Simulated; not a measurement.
**C$_{2}$H$_{10}$OSi: molecular dynamics (part 1 of 3)**

C$_{2}$H$_{10}$OSi, computed with RKS B3LYP-D4/def2-SVP.

It belongs to a series of runs on one base structure; here: dynamics from the highest image of the converged band.

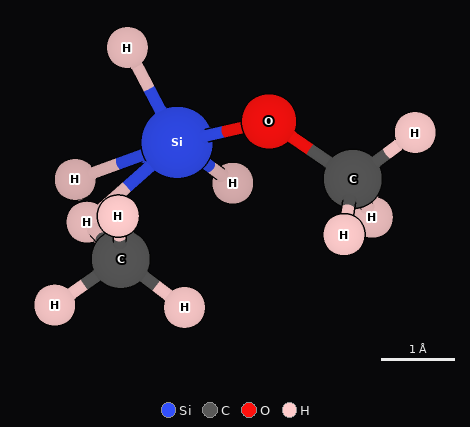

Figure 1. The structure as given in the input (ball-and-stick view, seen at a tilt).

**Input file**
```yaml
crystal:
  periodic: [false, false, false]
  atoms:
    - { symbol: Si, position_ang: [0.02847, 1.019785, 0.526071] }
    - { symbol: C, position_ang: [1.012431, -0.944841, 0.784159] }
    - { symbol: O, position_ang: [-0.110801, 0.72762, -1.138159] }
    - { symbol: C, position_ang: [-1.061367, -0.107258, -1.736155] }
    - { symbol: H, position_ang: [0.97104, 2.155572, 0.427339] }
    - { symbol: H, position_ang: [-1.40592, 0.971275, 0.930345] }
    - { symbol: H, position_ang: [0.731901, 0.045495, 1.668462] }
    - { symbol: H, position_ang: [0.374511, 1.008119, 2.19829] }
    - { symbol: H, position_ang: [1.472521, -1.438764, 1.659091] }
    - { symbol: H, position_ang: [1.780653, -0.814931, 0.011289] }
    - { symbol: H, position_ang: [0.202025, -1.591355, 0.421271] }
    - { symbol: H, position_ang: [-0.668178, -1.132234, -1.886058] }
    - { symbol: H, position_ang: [-1.334878, 0.290853, -2.727999] }
    - { symbol: H, position_ang: [-1.992607, -0.189134, -1.138247] }
basis:
  gaussian: { orbitals: def2-SVP }
hamiltonian:
  xc: b3lyp
  dispersion: d4
md:
  timestep: 0.5
  n_steps: 200
  ensemble: nve
  temperature: 300.0
  initial_velocities: maxwell_boltzmann
  seed: 11704
```

Command:
```bash
dft run input.yaml --threads 2 --pin off --max-ram 3072MiB --backend cpu --events-out ev --progress --plain --runs-dir out
```

**What the program printed**
```
Engine: dft, aarch64-unknown-linux-gnu
Functional definition: B3LYP
  parameter a0 = 0.2
  parameter ax = 0.72
  parameter ac = 0.81
  exchange = (1 - a0 - ax)*slater_x + ax*b88_x + a0*exact_x
  correlation = (1 - ac)*vwn_rpa_c + ac*lyp_c
1192 factors; integrals over basis functions are off by at most 5.5e-4 eV
mean field evaluation 1: about -12146.2537 eV, gradient 6.0e1 eV
mean field evaluation 2: about -12135.1875 eV, gradient 9.3e1 eV
mean field evaluation 4: about -12154.1944 eV, gradient 5.2e0 eV
mean field evaluation 8: about -12154.2692 eV, gradient 5.9e-2 eV
mean field -12154.26921780 eV, -446.6611552947 hartree, gradient 2.5e-5 eV, S^2 0.000000; 0 other end points of the search recorded, 0 dependent functions left out
the calculation of the forces begins
reference -12154.26947851 eV, -446.6611648753 hartree; 22, 22 occupied and 88, 88 virtual orbitals, 1192 factors
md step     0: t =     0.00 fs  T =   300.0 K  F+E_penalty+E_count = -12154.67445376 eV  E_kin = 0.465336 eV  conserved = -12154.20911776 eV  (25 SCF iters)
these checks for a lower state are left out or cut short: starts, cluster_reference, orbital_swaps, neighbouring_geometries, increment
1192 factors; integrals over basis functions are off by at most 5.6e-4 eV
mean field evaluation 16: about -12154.2361 eV, gradient 1.2e0 eV
mean field -12154.25491934 eV, -446.6606298359 hartree, gradient 7.9e-5 eV, S^2 0.000000; 0 other end points of the search recorded, 0 dependent functions left out
the calculation of the forces begins
reference -12154.25518023 eV, -446.6606394234 hartree; 22, 22 occupied and 88, 88 virtual orbitals, 1192 factors
md step     1: t =     0.50 fs  T =   290.8 K  F+E_penalty+E_count = -12154.65994886 eV  E_kin = 0.451065 eV  conserved = -12154.20888382 eV  (27 SCF iters, 3 dispersion substeps)
[... from here on the SCF iterations and repeated set-up lines of each step are left out, up to the last step ...]
md step     2: t =     1.00 fs  T =   265.5 K  F+E_penalty+E_count = -12154.62008690 eV  E_kin = 0.411896 eV  conserved = -12154.20819137 eV  (27 SCF iters, 3 dispersion substeps)
md step     3: t =     1.50 fs  T =   231.2 K  F+E_penalty+E_count = -12154.56579320 eV  E_kin = 0.358544 eV  conserved = -12154.20724918 eV  (26 SCF iters, 3 dispersion substeps)
md step     4: t =     2.00 fs  T =   196.9 K  F+E_penalty+E_count = -12154.51183580 eV  E_kin = 0.305465 eV  conserved = -12154.20637115 eV  (27 SCF iters, 3 dispersion substeps)
md step     5: t =     2.50 fs  T =   171.5 K  F+E_penalty+E_count = -12154.47191633 eV  E_kin = 0.266049 eV  conserved = -12154.20586709 eV  (26 SCF iters, 3 dispersion substeps)
md step     6: t =     3.00 fs  T =   159.9 K  F+E_penalty+E_count = -12154.45391466 eV  E_kin = 0.248017 eV  conserved = -12154.20589750 eV  (26 SCF iters, 3 dispersion substeps)
md step     7: t =     3.50 fs  T =   161.8 K  F+E_penalty+E_count = -12154.45742176 eV  E_kin = 0.251025 eV  conserved = -12154.20639705 eV  (27 SCF iters, 3 dispersion substeps)
md step     8: t =     4.00 fs  T =   172.5 K  F+E_penalty+E_count = -12154.47469254 eV  E_kin = 0.267568 eV  conserved = -12154.20712425 eV  (27 SCF iters, 3 dispersion substeps)
md step     9: t =     4.50 fs  T =   184.7 K  F+E_penalty+E_count = -12154.49430778 eV  E_kin = 0.286513 eV  conserved = -12154.20779460 eV  (27 SCF iters, 3 dispersion substeps)
md step    10: t =     5.00 fs  T =   191.7 K  F+E_penalty+E_count = -12154.50559022 eV  E_kin = 0.297394 eV  conserved = -12154.20819578 eV  (27 SCF iters, 3 dispersion substeps)
md step    11: t =     5.50 fs  T =   189.4 K  F+E_penalty+E_count = -12154.50201071 eV  E_kin = 0.293782 eV  conserved = -12154.20822913 eV  (26 SCF iters, 3 dispersion substeps)
md step    12: t =     6.00 fs  T =   177.3 K  F+E_penalty+E_count = -12154.48285772 eV  E_kin = 0.274961 eV  conserved = -12154.20789710 eV  (26 SCF iters, 3 dispersion substeps)
md step    13: t =     6.50 fs  T =   158.6 K  F+E_penalty+E_count = -12154.45325667 eV  E_kin = 0.245971 eV  conserved = -12154.20728527 eV  (25 SCF iters, 3 dispersion substeps)
md step    14: t =     7.00 fs  T =   139.4 K  F+E_penalty+E_count = -12154.42279213 eV  E_kin = 0.216237 eV  conserved = -12154.20655477 eV  (26 SCF iters, 3 dispersion substeps)
md step    15: t =     7.50 fs  T =   127.0 K  F+E_penalty+E_count = -12154.40290401 eV  E_kin = 0.196981 eV  conserved = -12154.20592272 eV  (26 SCF iters, 3 dispersion substeps)
md step    16: t =     8.00 fs  T =   127.5 K  F+E_penalty+E_count = -12154.40344877 eV  E_kin = 0.197845 eV  conserved = -12154.20560394 eV  (25 SCF iters, 3 dispersion substeps)
md step    17: t =     8.50 fs  T =   144.2 K  F+E_penalty+E_count = -12154.42939374 eV  E_kin = 0.223678 eV  conserved = -12154.20571584 eV  (25 SCF iters, 3 dispersion substeps)
md step    18: t =     9.00 fs  T =   175.9 K  F+E_penalty+E_count = -12154.47902988 eV  E_kin = 0.272813 eV  conserved = -12154.20621667 eV  (25 SCF iters, 3 dispersion substeps)
md step    19: t =     9.50 fs  T =   217.7 K  F+E_penalty+E_count = -12154.54463248 eV  E_kin = 0.337712 eV  conserved = -12154.20692015 eV  (26 SCF iters, 3 dispersion substeps)
md step    20: t =    10.00 fs  T =   262.9 K  F+E_penalty+E_count = -12154.61534473 eV  E_kin = 0.407763 eV  conserved = -12154.20758154 eV  (25 SCF iters, 3 dispersion substeps)
md step    21: t =    10.50 fs  T =   304.9 K  F+E_penalty+E_count = -12154.68099912 eV  E_kin = 0.473002 eV  conserved = -12154.20799669 eV  (24 SCF iters, 3 dispersion substeps)
md step    22: t =    11.00 fs  T =   339.9 K  F+E_penalty+E_count = -12154.73534648 eV  E_kin = 0.527276 eV  conserved = -12154.20807007 eV  (25 SCF iters, 3 dispersion substeps)
md step    23: t =    11.50 fs  T =   367.3 K  F+E_penalty+E_count = -12154.77763310 eV  E_kin = 0.569792 eV  conserved = -12154.20784144 eV  (26 SCF iters, 3 dispersion substeps)
md step    24: t =    12.00 fs  T =   389.9 K  F+E_penalty+E_count = -12154.81232145 eV  E_kin = 0.604833 eV  conserved = -12154.20748837 eV  (26 SCF iters, 3 dispersion substeps)
md step    25: t =    12.50 fs  T =   412.3 K  F+E_penalty+E_count = -12154.84687649 eV  E_kin = 0.639552 eV  conserved = -12154.20732497 eV  (26 SCF iters, 3 dispersion substeps)
md step    26: t =    13.00 fs  T =   437.7 K  F+E_penalty+E_count = -12154.88659416 eV  E_kin = 0.678967 eV  conserved = -12154.20762744 eV  (25 SCF iters, 3 dispersion substeps)
md step    27: t =    13.50 fs  T =   465.9 K  F+E_penalty+E_count = -12154.93085819 eV  E_kin = 0.722620 eV  conserved = -12154.20823869 eV  (25 SCF iters, 3 dispersion substeps)
md step    28: t =    14.00 fs  T =   495.4 K  F+E_penalty+E_count = -12154.97666721 eV  E_kin = 0.768407 eV  conserved = -12154.20826021 eV  (26 SCF iters, 3 dispersion substeps)
md step    29: t =    14.50 fs  T =   531.5 K  F+E_penalty+E_count = -12155.03110412 eV  E_kin = 0.824348 eV  conserved = -12154.20675562 eV  (26 SCF iters, 3 dispersion substeps)
md step    30: t =    15.00 fs  T =   590.8 K  F+E_penalty+E_count = -12155.12125619 eV  E_kin = 0.916345 eV  conserved = -12154.20491103 eV  (26 SCF iters, 3 dispersion substeps)
md step    31: t =    15.50 fs  T =   688.7 K  F+E_penalty+E_count = -12155.27404924 eV  E_kin = 1.068227 eV  conserved = -12154.20582196 eV  (25 SCF iters, 3 dispersion substeps)
md step    32: t =    16.00 fs  T =   815.5 K  F+E_penalty+E_count = -12155.47456865 eV  E_kin = 1.265015 eV  conserved = -12154.20955325 eV  (26 SCF iters, 3 dispersion substeps)
md step    33: t =    16.50 fs  T =   937.5 K  F+E_penalty+E_count = -12155.66660392 eV  E_kin = 1.454098 eV  conserved = -12154.21250595 eV  (26 SCF iters, 3 dispersion substeps)
md step    34: t =    17.00 fs  T =  1025.0 K  F+E_penalty+E_count = -12155.80259456 eV  E_kin = 1.589963 eV  conserved = -12154.21263179 eV  (26 SCF iters, 3 dispersion substeps)
md step    35: t =    17.50 fs  T =  1073.7 K  F+E_penalty+E_count = -12155.87617335 eV  E_kin = 1.665446 eV  conserved = -12154.21072693 eV  (24 SCF iters, 3 dispersion substeps)
md step    36: t =    18.00 fs  T =  1100.4 K  F+E_penalty+E_count = -12155.91524052 eV  E_kin = 1.706824 eV  conserved = -12154.20841656 eV  (25 SCF iters, 3 dispersion substeps)
md step    37: t =    18.50 fs  T =  1127.5 K  F+E_penalty+E_count = -12155.95563381 eV  E_kin = 1.748924 eV  conserved = -12154.20671023 eV  (25 SCF iters, 3 dispersion substeps)
md step    38: t =    19.00 fs  T =  1169.6 K  F+E_penalty+E_count = -12156.01991817 eV  E_kin = 1.814130 eV  conserved = -12154.20578775 eV  (25 SCF iters, 3 dispersion substeps)
md step    39: t =    19.50 fs  T =  1233.4 K  F+E_penalty+E_count = -12156.11869997 eV  E_kin = 1.913217 eV  conserved = -12154.20548271 eV  (24 SCF iters, 3 dispersion substeps)
md step    40: t =    20.00 fs  T =  1321.5 K  F+E_penalty+E_count = -12156.25602323 eV  E_kin = 2.049769 eV  conserved = -12154.20625387 eV  (26 SCF iters, 3 dispersion substeps)
md step    41: t =    20.50 fs  T =  1425.4 K  F+E_penalty+E_count = -12156.41892874 eV  E_kin = 2.210984 eV  conserved = -12154.20794473 eV  (24 SCF iters, 3 dispersion substeps)
md step    42: t =    21.00 fs  T =  1530.5 K  F+E_penalty+E_count = -12156.58360544 eV  E_kin = 2.373988 eV  conserved = -12154.20961721 eV  (24 SCF iters, 3 dispersion substeps)
md step    43: t =    21.50 fs  T =  1624.1 K  F+E_penalty+E_count = -12156.73132993 eV  E_kin = 2.519128 eV  conserved = -12154.21220160 eV  (24 SCF iters, 3 dispersion substeps)
md step    44: t =    22.00 fs  T =  1681.7 K  F+E_penalty+E_count = -12156.82292969 eV  E_kin = 2.608443 eV  conserved = -12154.21448639 eV  (24 SCF iters, 3 dispersion substeps)
md step    45: t =    22.50 fs  T =  1684.0 K  F+E_penalty+E_count = -12156.82606438 eV  E_kin = 2.612095 eV  conserved = -12154.21396936 eV  (24 SCF iters, 3 dispersion substeps)
md step    46: t =    23.00 fs  T =  1642.5 K  F+E_penalty+E_count = -12156.75666419 eV  E_kin = 2.547642 eV  conserved = -12154.20902257 eV  (23 SCF iters, 3 dispersion substeps)
md step    47: t =    23.50 fs  T =  1605.3 K  F+E_penalty+E_count = -12156.69354700 eV  E_kin = 2.489987 eV  conserved = -12154.20356043 eV  (24 SCF iters, 3 dispersion substeps)
md step    48: t =    24.00 fs  T =  1619.3 K  F+E_penalty+E_count = -12156.71621452 eV  E_kin = 2.511772 eV  conserved = -12154.20444228 eV  (24 SCF iters, 3 dispersion substeps)
md step    49: t =    24.50 fs  T =  1678.4 K  F+E_penalty+E_count = -12156.81307962 eV  E_kin = 2.603376 eV  conserved = -12154.20970330 eV  (24 SCF iters, 3 dispersion substeps)
md step    50: t =    25.00 fs  T =  1736.6 K  F+E_penalty+E_count = -12156.90636194 eV  E_kin = 2.693710 eV  conserved = -12154.21265175 eV  (24 SCF iters, 3 dispersion substeps)
md step    51: t =    25.50 fs  T =  1761.8 K  F+E_penalty+E_count = -12156.94490666 eV  E_kin = 2.732774 eV  conserved = -12154.21213309 eV  (24 SCF iters, 3 dispersion substeps)
md step    52: t =    26.00 fs  T =  1753.4 K  F+E_penalty+E_count = -12156.93005383 eV  E_kin = 2.719710 eV  conserved = -12154.21034362 eV  (24 SCF iters, 3 dispersion substeps)
md step    53: t =    26.50 fs  T =  1727.3 K  F+E_penalty+E_count = -12156.88835543 eV  E_kin = 2.679193 eV  conserved = -12154.20916203 eV  (24 SCF iters, 3 dispersion substeps)
md step    54: t =    27.00 fs  T =  1693.2 K  F+E_penalty+E_count = -12156.83446004 eV  E_kin = 2.626280 eV  conserved = -12154.20817954 eV  (24 SCF iters, 3 dispersion substeps)
md step    55: t =    27.50 fs  T =  1657.7 K  F+E_penalty+E_count = -12156.77849276 eV  E_kin = 2.571280 eV  conserved = -12154.20721230 eV  (24 SCF iters, 3 dispersion substeps)
md step    56: t =    28.00 fs  T =  1631.3 K  F+E_penalty+E_count = -12156.73714191 eV  E_kin = 2.530323 eV  conserved = -12154.20681883 eV  (24 SCF iters, 3 dispersion substeps)
md step    57: t =    28.50 fs  T =  1617.6 K  F+E_penalty+E_count = -12156.71613971 eV  E_kin = 2.509061 eV  conserved = -12154.20707872 eV  (24 SCF iters, 3 dispersion substeps)
md step    58: t =    29.00 fs  T =  1614.5 K  F+E_penalty+E_count = -12156.71191479 eV  E_kin = 2.504292 eV  conserved = -12154.20762310 eV  (24 SCF iters, 3 dispersion substeps)
md step    59: t =    29.50 fs  T =  1619.0 K  F+E_penalty+E_count = -12156.72064076 eV  E_kin = 2.511259 eV  conserved = -12154.20938202 eV  (24 SCF iters, 3 dispersion substeps)
md step    60: t =    30.00 fs  T =  1614.9 K  F+E_penalty+E_count = -12156.71635236 eV  E_kin = 2.504837 eV  conserved = -12154.21151539 eV  (24 SCF iters, 3 dispersion substeps)
md step    61: t =    30.50 fs  T =  1584.4 K  F+E_penalty+E_count = -12156.66921465 eV  E_kin = 2.457583 eV  conserved = -12154.21163131 eV  (24 SCF iters, 3 dispersion substeps)
md step    62: t =    31.00 fs  T =  1532.5 K  F+E_penalty+E_count = -12156.58502601 eV  E_kin = 2.377154 eV  conserved = -12154.20787178 eV  (24 SCF iters, 3 dispersion substeps)
md step    63: t =    31.50 fs  T =  1495.9 K  F+E_penalty+E_count = -12156.52396528 eV  E_kin = 2.320298 eV  conserved = -12154.20366713 eV  (24 SCF iters, 3 dispersion substeps)
md step    64: t =    32.00 fs  T =  1508.9 K  F+E_penalty+E_count = -12156.54589842 eV  E_kin = 2.340450 eV  conserved = -12154.20544836 eV  (24 SCF iters, 3 dispersion substeps)
md step    65: t =    32.50 fs  T =  1556.4 K  F+E_penalty+E_count = -12156.62522125 eV  E_kin = 2.414150 eV  conserved = -12154.21107096 eV  (24 SCF iters, 3 dispersion substeps)
md step    66: t =    33.00 fs  T =  1589.3 K  F+E_penalty+E_count = -12156.67891292 eV  E_kin = 2.465204 eV  conserved = -12154.21370933 eV  (24 SCF iters, 3 dispersion substeps)
md step    67: t =    33.50 fs  T =  1578.7 K  F+E_penalty+E_count = -12156.66107569 eV  E_kin = 2.448825 eV  conserved = -12154.21225039 eV  (24 SCF iters, 3 dispersion substeps)
md step    68: t =    34.00 fs  T =  1533.2 K  F+E_penalty+E_count = -12156.58742718 eV  E_kin = 2.378193 eV  conserved = -12154.20923437 eV  (27 SCF iters, 3 dispersion substeps)
md step    69: t =    34.50 fs  T =  1480.0 K  F+E_penalty+E_count = -12156.50247559 eV  E_kin = 2.295703 eV  conserved = -12154.20677223 eV  (28 SCF iters, 3 dispersion substeps)
md step    70: t =    35.00 fs  T =  1442.3 K  F+E_penalty+E_count = -12156.44234598 eV  E_kin = 2.237153 eV  conserved = -12154.20519276 eV  (27 SCF iters, 3 dispersion substeps)
md step    71: t =    35.50 fs  T =  1434.4 K  F+E_penalty+E_count = -12156.42954875 eV  E_kin = 2.224922 eV  conserved = -12154.20462688 eV  (28 SCF iters, 3 dispersion substeps)
md step    72: t =    36.00 fs  T =  1462.6 K  F+E_penalty+E_count = -12156.47398784 eV  E_kin = 2.268720 eV  conserved = -12154.20526746 eV  (27 SCF iters, 3 dispersion substeps)
md step    73: t =    36.50 fs  T =  1520.4 K  F+E_penalty+E_count = -12156.56524698 eV  E_kin = 2.358281 eV  conserved = -12154.20696557 eV  (27 SCF iters, 3 dispersion substeps)
md step    74: t =    37.00 fs  T =  1591.3 K  F+E_penalty+E_count = -12156.67762427 eV  E_kin = 2.468249 eV  conserved = -12154.20937492 eV  (27 SCF iters, 3 dispersion substeps)
md step    75: t =    37.50 fs  T =  1652.5 K  F+E_penalty+E_count = -12156.77566693 eV  E_kin = 2.563284 eV  conserved = -12154.21238289 eV  (27 SCF iters, 3 dispersion substeps)
md step    76: t =    38.00 fs  T =  1676.1 K  F+E_penalty+E_count = -12156.81423338 eV  E_kin = 2.599847 eV  conserved = -12154.21438626 eV  (28 SCF iters, 3 dispersion substeps)
md step    77: t =    38.50 fs  T =  1647.4 K  F+E_penalty+E_count = -12156.76810232 eV  E_kin = 2.555265 eV  conserved = -12154.21283723 eV  (27 SCF iters, 3 dispersion substeps)
md step    78: t =    39.00 fs  T =  1586.8 K  F+E_penalty+E_count = -12156.66848740 eV  E_kin = 2.461386 eV  conserved = -12154.20710141 eV  (27 SCF iters, 3 dispersion substeps)
md step    79: t =    39.50 fs  T =  1547.5 K  F+E_penalty+E_count = -12156.60317975 eV  E_kin = 2.400335 eV  conserved = -12154.20284510 eV  (25 SCF iters, 3 dispersion substeps)
md step    80: t =    40.00 fs  T =  1565.2 K  F+E_penalty+E_count = -12156.63335584 eV  E_kin = 2.427829 eV  conserved = -12154.20552661 eV  (24 SCF iters, 3 dispersion substeps)
md step    81: t =    40.50 fs  T =  1618.9 K  F+E_penalty+E_count = -12156.72172017 eV  E_kin = 2.511124 eV  conserved = -12154.21059642 eV  (26 SCF iters, 3 dispersion substeps)
md step    82: t =    41.00 fs  T =  1662.6 K  F+E_penalty+E_count = -12156.79127106 eV  E_kin = 2.578949 eV  conserved = -12154.21232237 eV  (23 SCF iters, 3 dispersion substeps)
md step    83: t =    41.50 fs  T =  1674.3 K  F+E_penalty+E_count = -12156.80810582 eV  E_kin = 2.597047 eV  conserved = -12154.21105903 eV  (24 SCF iters, 3 dispersion substeps)
md step    84: t =    42.00 fs  T =  1660.7 K  F+E_penalty+E_count = -12156.78509776 eV  E_kin = 2.575958 eV  conserved = -12154.20913955 eV  (25 SCF iters, 3 dispersion substeps)
md step    85: t =    42.50 fs  T =  1638.6 K  F+E_penalty+E_count = -12156.74953634 eV  E_kin = 2.541722 eV  conserved = -12154.20781465 eV  (24 SCF iters, 3 dispersion substeps)
```

Time and hardware: the B3LYP-D4/def2-SVP dynamics run behind this (14 atoms in its input) took 8 min (wall time) on 2 threads of Arm Neoverse V1, with a peak memory of 0.24 GiB. The host was shared with other jobs. The program was a development build.
